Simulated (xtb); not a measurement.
# GFN1-xTB run of CH6OSi2 (SMILES C1[SiH2]O[SiH2]1)

Aim: the vertical singlet–triplet gap of CH6OSi2 at GFN1-xTB, from 2 runs. 

The calculation is run with xtb 6.7.1.

1 further run of the same task is left out (set aside as unsound or not needed).

## Step 1: The structure to begin with

CH6OSi2 has 10 atoms, charge 0, and is taken as a singlet. As SMILES, `C1[SiH2]O[SiH2]1`. The shape was relaxed beforehand at GFN2-xTB.

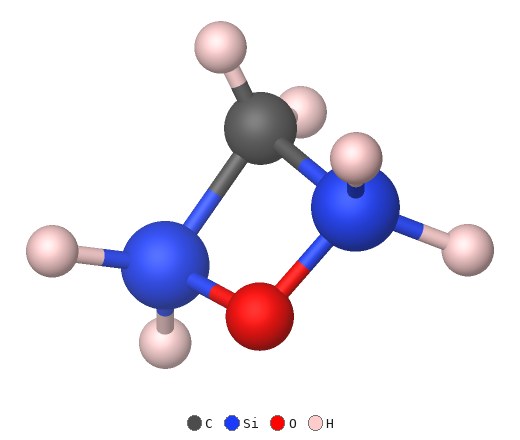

The structure, seen from a chosen angle (carbon dark grey, silicon blue, oxygen red, hydrogen pink).

## Step 2: Energy and forces at GFN1-xTB

Input file input.xyz:

```xyz
10
start
C     -0.84399     0.59152    -0.15548
Si    -0.42125    -1.26753     0.04852
O      1.17538    -0.82131     0.22212
Si     1.04539     0.83239     0.06351
H     -1.25654     0.88709    -1.11552
H     -1.47443     1.02546     0.61494
H     -0.86169    -1.90245     1.28287
H     -0.54524    -2.09351    -1.14377
H      1.47983     1.45224     1.30627
H      1.78552     1.24489    -1.12057
```

Launch:

```bash
$ xtb input.xyz --chrg 0 --gfn 1 --grad --json | tee out.txt
```

What it wrote:

```text
* xtb version 6.7.1
[...]
          :  # basis functions                  40          :
[...]
          :  # electrons                        24          :
[...]
          :  Hamiltonian                  GFN1-xTB          :
[...]
          :  net charge                          0          :
          :  unpaired electrons                  0          :
[...]
   *** convergence criteria satisfied after 11 iterations ***
[...]
         ::                     SUMMARY                     ::
         :::::::::::::::::::::::::::::::::::::::::::::::::::::
         :: total energy             -13.866349221457 Eh    ::
         :: gradient norm              0.033266047053 Eh/a0 ::
         :: HOMO-LUMO gap              5.625698181608 eV    ::
         ::.................................................::
         :: SCC energy               -13.982343323813 Eh    ::
         :: -> electrostatic           0.037779370208 Eh    ::
         :: repulsion energy           0.119378641345 Eh    ::
         :: dispersion energy         -0.003384538988 Eh    ::
         :: halogen bond corr.         0.000000000000 Eh    ::
         :: add. restraining           0.000000000000 Eh    ::
         :: total charge              -0.000000000000 e     ::
         :::::::::::::::::::::::::::::::::::::::::::::::::::::
[...]
        12        2.0000           -0.4101255             -11.1601 (HOMO)
        13                         -0.2033849              -5.5344 (LUMO)
[...]
     #   Z sym  total        # sym  WBO       # sym  WBO       # sym  WBO
 ---------------------------------------------------------------------------
     1   6 C    3.945 --     2 Si   0.986     4 Si   0.986     5 H    0.920
                             6 H    0.919
     2  14 Si   4.328 --     3 O    1.183     1 C    0.986     8 H    0.930
                             7 H    0.930     4 Si   0.224
     3   8 O    2.444 --     4 Si   1.184     2 Si   1.183
     4  14 Si   4.329 --     3 O    1.184     1 C    0.986     9 H    0.930
                            10 H    0.930     2 Si   0.224
     5   1 H    0.997 --     1 C    0.920
     6   1 H    0.997 --     1 C    0.919
     7   1 H    0.994 --     2 Si   0.930
     8   1 H    0.994 --     2 Si   0.930
     9   1 H    0.994 --     4 Si   0.930
    10   1 H    0.994 --     4 Si   0.930
[...]
          | TOTAL ENERGY              -13.866349221457 Eh   |
          | GRADIENT NORM               0.033266047053 Eh/α |
          | HOMO-LUMO GAP               5.625698181608 eV   |
           -------------------------------------------------
[...]
```

Standard error:

```text
normal termination of xtb
```

Wall time 0.072 s (1 thread of Intel Xeon Platinum 8259CL at 2.50GHz (Skylake/Cascade Lake), shared host).

## Step 3: The triplet: the energy at GFN1-xTB

Input file xtb.inp:

```
$chrg 0
$spin 2
$scc
   maxiterations=30
$end
```

Input file struc.tmol:

```
$coord
     -1.594908062197      1.117814576691     -0.293812728131  c
     -0.796045240272     -2.395278885569      0.091691401293  si
      2.221151961541     -1.552049073690      0.419749746254  o
      1.975506462601      1.572989128877      0.120016506175  si
     -2.374512685185      1.676355258168     -2.108023507090  h
     -2.786263220754      1.937829103128      1.162071962530  h
     -1.628361883781     -3.595105686342      2.424280512403  h
     -1.030344823560     -3.956160539165     -2.161404490659  h
      2.796471521279      2.744343426131      2.468490655089  h
      3.374153238672      2.352506824464     -2.117577962376  h
$end
```

Launch:

```bash
$ xtb struc.tmol --input xtb.inp --gfn 1 --sp | tee struc.out
```

What it wrote:

```text
* xtb version 6.7.1
[...]
          :  # basis functions                  40          :
[...]
          :  # electrons                        24          :
[...]
          :  Hamiltonian                  GFN1-xTB          :
[...]
          :  net charge                          0          :
          :  unpaired electrons                  2          :
[...]
   *** convergence criteria satisfied after 10 iterations ***
[...]
         ::                     SUMMARY                     ::
         :::::::::::::::::::::::::::::::::::::::::::::::::::::
         :: total energy             -13.649281166308 Eh    ::
         :: gradient norm              0.090636991896 Eh/a0 ::
         :: HOMO-LUMO gap              0.775721392652 eV    ::
         ::.................................................::
         :: SCC energy               -13.765275364891 Eh    ::
         :: -> electrostatic           0.036180750320 Eh    ::
         :: repulsion energy           0.119378737528 Eh    ::
         :: dispersion energy         -0.003384538945 Eh    ::
         :: halogen bond corr.         0.000000000000 Eh    ::
         :: add. restraining           0.000000000000 Eh    ::
         :: total charge               0.000000000061 e     ::
         :::::::::::::::::::::::::::::::::::::::::::::::::::::
[...]
        13        1.0000           -0.2029117              -5.5215 (HOMO)
        14        0.0000           -0.1744044              -4.7458 (LUMO)
[...]
     #   Z sym  total        # sym  WBO       # sym  WBO       # sym  WBO
 ---------------------------------------------------------------------------
     1   6 c    3.529 --     5 h    0.935     6 h    0.935     4 si   0.747
                             2 si   0.747
     2  14 si   4.357 --     3 o    1.173     8 h    0.901     7 h    0.901
                             1 c    0.747     4 si   0.469
     3   8 o    2.435 --     4 si   1.174     2 si   1.173
     4  14 si   4.359 --     3 o    1.174    10 h    0.901     9 h    0.901
                             1 c    0.747     2 si   0.469
     5   1 h    1.090 --     1 c    0.935
     6   1 h    1.089 --     1 c    0.935
     7   1 h    0.995 --     2 si   0.901
     8   1 h    0.995 --     2 si   0.901
     9   1 h    0.995 --     4 si   0.901
    10   1 h    0.995 --     4 si   0.901
[...]
          | TOTAL ENERGY              -13.649281166308 Eh   |
          | GRADIENT NORM               0.090636991896 Eh/α |
          | HOMO-LUMO GAP               0.775721392652 eV   |
           -------------------------------------------------
[...]
```

Standard error:

```text
normal termination of xtb
```

Wall time 0.084 s (1 thread of Intel Xeon Platinum 8259CL at 2.50GHz (Skylake/Cascade Lake), shared host).

## Step 4: Results

At GFN1-xTB:

```
                                        quantity         value
                           singlet: total energy  -13.86635 Eh
                          singlet: dipole moment        1.66 D
                            singlet: HOMO energy     -11.16 eV
                            singlet: LUMO energy      -5.53 eV
                          singlet: HOMO–LUMO gap       5.63 eV
                      singlet: dispersion energy  -8.89 kJ/mol
               singlet: largest force on an atom    1.292 eV/Å
                           triplet: total energy  -13.64928 Eh
                          triplet: dipole moment        3.45 D
            triplet: HOMO energy (partly filled)      -5.52 eV
                            triplet: LUMO energy      -4.75 eV
                      triplet: dispersion energy  -8.89 kJ/mol
vertical energy of the triplet above the singlet      5.907 eV
```

The method runs without spin polarisation, so open shells lack the exchange term that lowers high spin: such gaps come out too high and can have the wrong sign. The largest force (singlet) is 1.29 eV/Å: the shape isn't a stationary point for this species at this level. At this shape the triplet lies 5.91 eV (570 kJ/mol) above the singlet.
